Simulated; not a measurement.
**In2O (model cell, started as cuprite): from the cell to its phonons**

The cell of In2O (model cell, started as cuprite) is at rest. What are its phonons? After the zone centre comes a 2×2×2 q mesh on a 8×8×8 k mesh.

Main program and level: unnamed code; DFT PBEsol, scalar-relativistic, plane waves, PAW.

The structure was built from a prototype and need not be the compound's stable phase.

### 1. Starting point

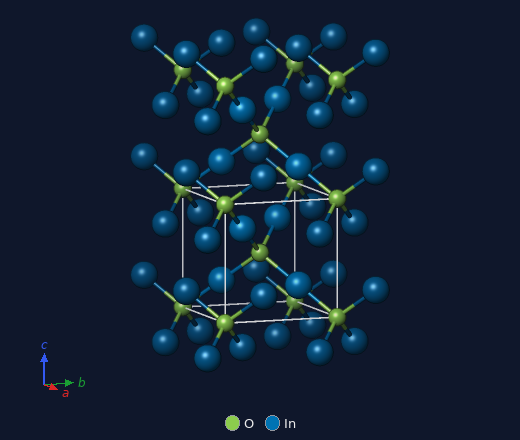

The cell as given, slightly off an axis (oxygen green, indium blue). 1×1×2 cells are drawn. Some periodic images of atoms are drawn too.

Structure file:

```cif
data_structure
_symmetry_space_group_name_H-M 'Pn-3m:1'
_symmetry_Int_Tables_number 224
_cell_length_a 5.0239
_cell_length_b 5.0239
_cell_length_c 5.0239
_cell_angle_alpha 90.000
_cell_angle_beta 90.000
_cell_angle_gamma 90.000
_cell_volume 126.80
loop_
_atom_site_label
_atom_site_type_symbol
_atom_site_symmetry_multiplicity
_atom_site_Wyckoff_symbol
_atom_site_fract_x
_atom_site_fract_y
_atom_site_fract_z
_atom_site_occupancy
O1 O 2 a 0.00000 0.00000 0.00000 1
In1 In 4 b 0.25000 0.25000 0.25000 1
```

### 2. Modes at Γ

The cell comes from relaxations at this level that are not shown. The zone centre comes first: it holds the modes that light can see, as far as symmetry allows. No field response is asked, since the mesh shows no gap.

File input.yaml:

```yaml
crystal:
  lattice:
    - [5.0239327562, 0.0, 0.0]
    - [0.0, 5.0239327562, 0.0]
    - [0.0, 0.0, 5.0239327562]
  atoms:
    - { symbol: O, position: [0.0, 0.0, 0.0] }
    - { symbol: O, position: [0.5, 0.5, 0.5] }
    - { symbol: In, position: [0.25, 0.25, 0.25] }
    - { symbol: In, position: [0.75, 0.75, 0.25] }
    - { symbol: In, position: [0.75, 0.25, 0.75] }
    - { symbol: In, position: [0.25, 0.75, 0.75] }
kpoints:
  mp_grid: { grid: [8, 8, 8] }
hamiltonian:
  xc: pbesol
scf:
  occupations: { method: methfessel_paxton, width: 0.2 }
output:
  eigenvalues: true
phonons:
  method: dfpt
```

On the command line:

```bash
$ dft run input.yaml --threads 8 --pin off --max-ram 14336MiB --backend cpu --events-out ev --progress --plain --runs-dir out
```

Numbers of over 12 decimals in the logs are rounded to 6 here.

What it wrote:

```text
Engine: dft, x86_64-unknown-linux-gnu
Pseudopotentials: kind: paw
Pseudopotential: O, paw, valence charge 6, recommended cutoff 420 eV (normal), O.paw
Pseudopotential: In, paw, valence charge 13, recommended cutoff 420 eV (normal), In.paw
Functional definition: PBEsol
  exchange = pbesol_x
  correlation = pbesol_c
Crystal: 6 atoms, lattice volume = 126.804 Å³
Basis set: ecut = 420 eV, 2517 PW (Γ), exchange–correlation on 72×72×72 points (8 copies of the dense FFT grid, shifted against one another)
Bands: 39, of which v1, the nominal top of the filled ones, is band 32 counted from 1 (31 counted from 0)
Symmetry: 48 space group operations
k-points: 150 of 512 (irreducible under 2 space group operations, time reversal used)
Non-local potential: O, projectors of the file, l = 0: 2, l = 1: 2, l = 2: 1
Non-local potential: In, projectors of the file, l = 0: 2, l = 1: 2, l = 2: 2, l = 3: 2
PAW form: soft (Blöchl's): semilocal exchange-correlation on the pseudo side does not see the compensation charge
PAW frozen core: O, regenerated for the run's functional, and the local potential with it (the file was generated under x = pbe(κ = 0.804, μ = 0.219515), c = pbe(β = 0.066725))
PAW frozen core: In, regenerated for the run's functional, and the local potential with it (the file was generated under x = pbe(κ = 0.804, μ = 0.219515), c = pbe(β = 0.066725))
PAW one-centre angular grid: O, 110 points (default); XC on 64 Gauss nodes
PAW one-centre angular grid: In, 590 points (default); XC on 64 Gauss nodes
Initial density: superposition of atomic densities (neutral atoms: chi_scale 0, normalization atom), corrected by the library's trained network
Initial wavefunctions: pseudopotential atomic-orbital guess
Functional: x = pbesol(κ = 0.804, μ = 0.123457), c = pbesol(β = 0.046)
SCF iter   1: F=—  HF=-23220.107167 eV  |F-HF|=—  |Δ(HF+E_count)|=         —  Δρ=1.05e-2  dr2=1.05e-1  ethr=1.77e-3  ⟨swp⟩=7.0  Hψ=24318  notcnv=0
preconditioner: auto → Kerker (q_TF=auto, 2.434 Å⁻¹)  [metal: Δε(μ)=0.031 eV  Ē_g=14.279 eV  σ=0.200 eV  W_gap=0.13  n_scr=26 (ndim 8)  ℏωp=26.4 eV  f_vac=0.000  D(μ)=2.59/eV (n_scr^D=18)]
SCF iter   2: F=—  HF=-23220.084529 eV  |F-HF|=—  |Δ(HF+E_count)|=   2.26e-2  S|Δr|=    0.00e0  Δρ=4.43e-3  dr2=1.99e-2  ethr=1.64e-4  ⟨swp⟩=2.0  Hψ=11790  notcnv=0
SCF iter   3: F=—  HF=-23220.081403 eV  |F-HF|=—  |Δ(HF+E_count)|=   3.13e-3  S|Δr|=    0.00e0  Δρ=1.16e-3  dr2=1.60e-3  ethr=3.11e-5  ⟨swp⟩=3.0  Hψ=10842  notcnv=0
SCF iter   4: F=—  HF=-23220.081310 eV  |F-HF|=—  |Δ(HF+E_count)|=   9.34e-5  S|Δr|=    0.00e0  Δρ=1.70e-4  dr2=4.02e-5  ethr=2.50e-6  ⟨swp⟩=1.2  Hψ=6542  notcnv=0
SCF iter   5: F=—  HF=-23220.081314 eV  |F-HF|=—  |Δ(HF+E_count)|=   4.69e-6  S|Δr|=    0.00e0  Δρ=3.82e-5  dr2=1.68e-6  ethr=6.28e-8  ⟨swp⟩=2.2  Hψ=10467  notcnv=0
SCF iter   6: F=—  HF=-23220.081315 eV  |F-HF|=—  |Δ(HF+E_count)|=   9.75e-7  S|Δr|=    0.00e0  Δρ=9.74e-6  dr2=1.74e-7  ethr=2.62e-9  ⟨swp⟩=2.4  Hψ=10310  notcnv=0
SCF iter   7: F=—  HF=-23220.081315 eV  |F-HF|=—  |Δ(HF+E_count)|=   3.91e-8  S|Δr|=    0.00e0  Δρ=2.76e-6  dr2=1.18e-8  ethr=2.72e-10  ⟨swp⟩=2.4  Hψ=8774  notcnv=0
SCF iter   8: F=—  HF=-23220.081315 eV  |F-HF|=—  |Δ(HF+E_count)|=   1.16e-9  S|Δr|=    0.00e0  Δρ=7.51e-7  dr2=9.18e-10  ethr=1.84e-11  ⟨swp⟩=2.4  Hψ=10289  notcnv=0
SCF iter   9: F=—  HF=-23220.081315 eV  |F-HF|=—  |Δ(HF+E_count)|=  1.38e-10  S|Δr|=    0.00e0  Δρ=1.35e-7  dr2=3.06e-11  ethr=1.44e-12  ⟨swp⟩=2.0  Hψ=10076  notcnv=0
SCF iter  10: F=-23220.081315 eV  HF=-23220.081315 eV  |F-HF|=3.64e-12  |Δ(HF+E_count)|=  3.64e-12  S|Δr|=    0.00e0  Δρ=3.52e-8  dr2=2.79e-12  ethr=1.00e-12  ⟨swp⟩=9.8  Hψ=26336  notcnv=0
SCF 1 converged in 10 iterations: F = -23220.081315 eV  dr2 = 2.79e-12
  greatest PAW one-centre occupation: 0.986 electrons in one spin orbital (limit 2), on the In atom at site 3 (counted from 0), in its partial waves of l = 2
DFPT response loops at Γ: preconditioner auto → Kerker (q_TF=auto, 2.434 Å⁻¹) (partly filled bands, converged f_vac=0.000); β = 1.00, the filter's whole step (`scf.mixing.beta` (0.50) is not read by the response loops under this deck's `scf.mixing.preconditioner`; to damp them name `kerker` or `kerker_dos`, under which they read `scf.mixing.beta`, and type it under 1.00, their step now; both keys bind the ground state too); Broyden in place of MSR1
SCF converged after 10 iterations
Stability not checked: this state was not tested for a lower state beside it, because cold or Methfessel-Paxton smearing, or corrected tetrahedra, fill the levels in a way that the test cannot read (fill_not_monotonic; see scf.lower_state_search)
Free energy (F): -23220.081315 eV
Harris-Foulkes:  -23220.081315 eV  (|F-HF|=3.64e-12)
Internal energy: -23220.089060 eV  (E = F + TS)
E sigma→0 (E₀):  -23220.083252 eV
Entropy (-TS):   0.007744 eV (1.291 meV/atom)
Fermi energy:    8.846321 eV
Step filling:    the computed levels leave a gap of 0.0000 eV = 0.0 smearing widths at the electron count; against every level under it full and every level over it empty, smearing changes F+E_penalty+E_count by -0.736 meV and its σ→0 estimate by -2.672 meV
--- Per-component energies (eV) ---
  E_band       = -163.598250
  E_kinetic    = 1318.491186
  E_local      = -5409.655601  (includes V_loc(G=0)·N_el)
  E_nonlocal   = 1574.548197
  E_hartree    = 2109.865781
  E_xc         = -995.265216
  E_vxc        = -580.900799  (∫ρ·V_xc dr)
  E_paw        = -16643.297020  (= ΣΔE_a)
  E_vpaw       = -1285.817587  (= ΣTr[D̂ρ^β])
  E_aug_tail   = 0.004834  (compensation charges beyond the density's cutoff)
  E_ewald      = -5175.795405
  E_core_change = 1.014186  (= ΣΔE_core)
  E_smearing   = 0.007744  (= −TS)
  E_closure    = -0.000000  (closes the sum)
  Σ components = -23220.081315   (vs F -23220.081315, Δ=0.00e0)
--- Band table (eV; the first three rows and the last of 150) ---
  k-point 0: bands = [... 28 lower, 3.9810, 7.0398, 7.0398, 10.2000, 10.2000, 10.2000, 12.3530, 12.3530, ... 3 higher]
  k-point 1: bands = [... 28 lower, 4.2981, 7.1549, 7.2714, 10.0001, 10.1113, 10.1113, 11.7973, 12.2075, ... 3 higher]
  k-point 2: bands = [... 28 lower, 4.9540, 7.4958, 7.5365, 9.9080, 9.9080, 9.9297, 10.7599, 11.9247, ... 3 higher]
  k-point 149: bands = [... 28 lower, 8.0979, 8.1364, 8.1364, 8.1364, 8.5423, 8.5423, 8.5423, 10.9316, ... 3 higher]
--- Phonons (Γ-DFPT): 2 representative perturbations + reference, on 150 of 512 k-points (Σ response iterations 8) ---
  k mesh reduced under 2 symmetry operations, with k and −k counted as one. Each operation leaves every solved perturbation unchanged. A smaller set is not used because it would not reduce the number of displacements times k-points to solve
  ASR residual: 1.002e-5 → 0.000e0 eV/Å²; symmetrization residual: 2.550e-6 eV/Å²
  ASR residual per site (eV/Å²): 6.84e-6 6.84e-6 1.00e-5 1.00e-5 1.00e-5 1.00e-5
  Γ frequencies (cm⁻¹): -86.65 -86.65 -86.65 -80.65 -80.65 -80.65 -79.78 -79.78 0.00 0.00 0.00 179.08 179.08 179.08 215.06 314.06 314.06 314.06
  non-analytic LO–TO correction: not included (Born effective charges unavailable; polar crystals: no LO–TO splitting at Γ)
```

Run time: 28 s. Hardware: 8 threads of Intel Xeon Platinum 8488C (Sapphire Rapids), shared host; peak memory 2.8 GiB.

The column dr2 measures how far the density is from self-consistency, as an energy; F and HF (Harris–Foulkes) agree once it is small.

This step gave:

```yaml
volume_per_atom: 21.13 Å³
gap_on_the_k_mesh: 0 eV
sum_rule_residual_before_enforcement: 1.00e-5 eV/Å²
point_group: m-3m
highest_optical_mode_at_the_zone_centre_no_lo_to_term: 314.1 cm⁻¹
lowest_optical_zone_centre_mode: -86.65 cm⁻¹
```

Patterns of degenerate modes are one choice out of their space. The modes at Γ (shares of kinetic energy by element, %) (negative means imaginary):

| mode | frequency (cm⁻¹) | symmetry | O % | In % |
| --- | --- | --- | --- | --- |
| 1 | -86.7 | T2u | 0 | 100 |
| 2 | -86.7 | T2u | 0 | 100 |
| 3 | -86.7 | T2u | 0 | 100 |
| 4 | -80.7 | T1u | 22 | 78 |
| 5 | -80.7 | T1u | 22 | 78 |
| 6 | -80.7 | T1u | 22 | 78 |
| 7 | -79.8 | Eu | 0 | 100 |
| 8 | -79.8 | Eu | 0 | 100 |
| 9 | 0.0 | acoustic | 7 | 93 |
| 10 | 0.0 | acoustic | 7 | 93 |
| 11 | 0.0 | acoustic | 7 | 93 |
| 12 | 179.1 | T2g | 100 | 0 |
| 13 | 179.1 | T2g | 100 | 0 |
| 14 | 179.1 | T2g | 100 | 0 |
| 15 | 215.1 | A2u | 0 | 100 |
| 16 | 314.1 | T1u | 71 | 29 |
| 17 | 314.1 | T1u | 71 | 29 |
| 18 | 314.1 | T1u | 71 | 29 |

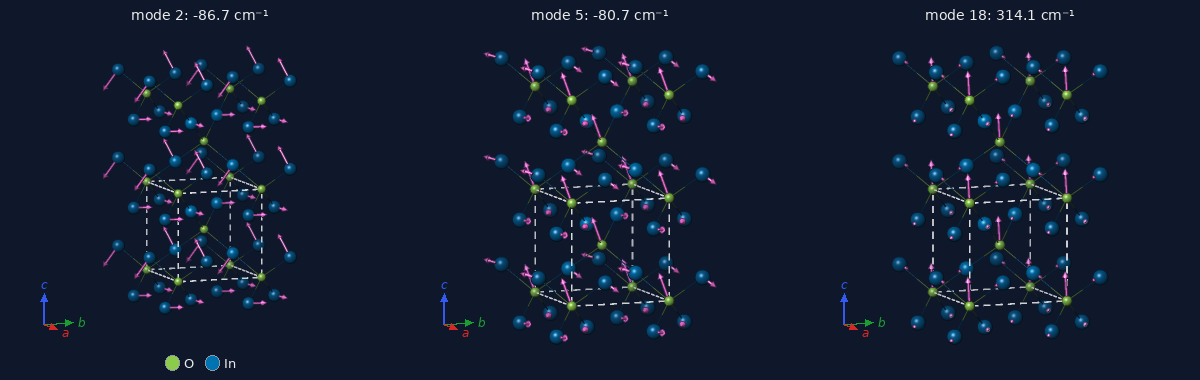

Displacement patterns of modes 2, 5 and 18 at Γ; arrows are exaggerated. 1×1×2 cells are drawn. Some periodic images of atoms are drawn too.

Before it was imposed, the acoustic sum rule was missed by 1.0e-5 eV/Å². Small misses are needed for a sound result but don't prove that mesh and cutoff are converged. The lowest optical mode is imaginary, 86.7i cm⁻¹, so the energy falls along it.

(Continued in part 2 of 2.)

[Logs are printed without paths, hosts, clocks, repeated set-up lines and the standing remarks that a program may print on its own settings, such as how far it seeks lower states.]

[Hosts, paths, dates, database ids (printed as entryN), source tags and the programs' standing remarks are cut or masked in the printed files.]
